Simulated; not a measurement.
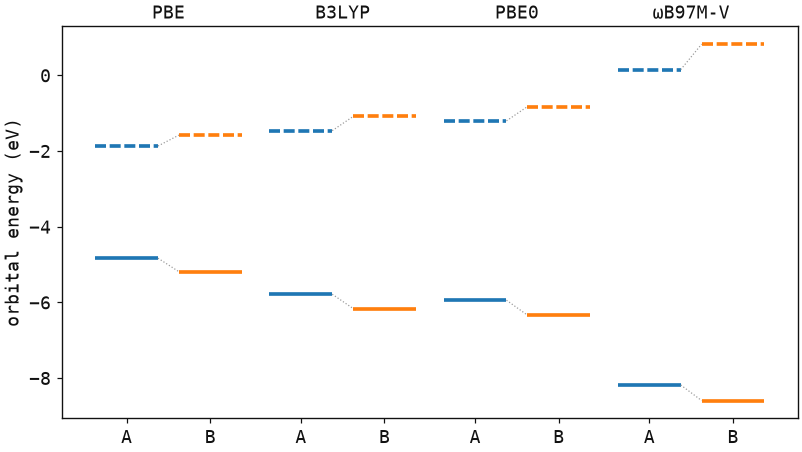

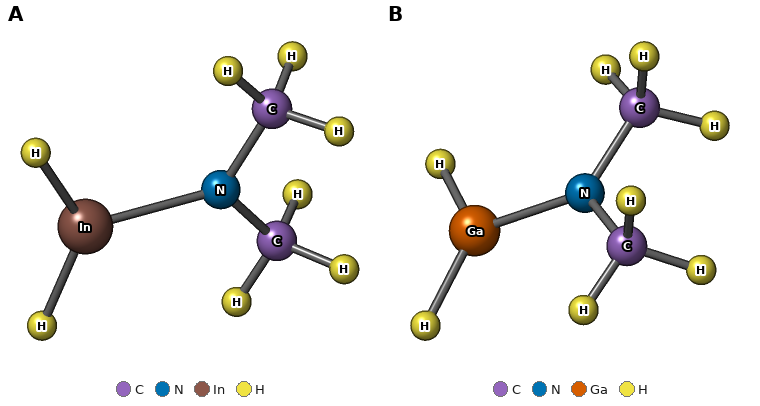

One change: A, C₂H₈InN (SMILES C[N](C)[InH2]), becomes B, C₂H₈GaN (SMILES C[N](C)[GaH2]). InH₂ on N is replaced by GaH₂. HOMO (solid) and LUMO (dashed) computed in def2-TZVPP at PBE0-D4/def2-TZVP geometries, both minima by their frequencies, gas phase. Empty levels above zero depend strongly on the basis.

Q: What does the change do to HOMO and LUMO?

A: PBE: the HOMO falls by 0.36 eV, the LUMO rises by 0.29 eV, and the separation goes from 2.96 to 3.61 eV. B3LYP: the HOMO falls by 0.38 eV, the LUMO rises by 0.38 eV, and the separation goes from 4.32 to 5.08 eV. PBE0: the HOMO falls by 0.39 eV, the LUMO rises by 0.38 eV, and the separation goes from 4.74 to 5.51 eV. ωB97M-V: the HOMO falls by 0.41 eV, the LUMO rises by 0.67 eV, and the separation goes from 8.33 to 9.42 eV.

Q: Do the functionals agree on the effect?

A: They agree on the direction for both levels; the HOMO shift lies between −0.41 and −0.36 eV and the LUMO shift between 0.29 and 0.67 eV, while the separations themselves differ by up to 5.8 eV between functionals.

Known limits of this run: core potentials past krypton; spin-orbit coupling is left out, and with In it can shift these values.
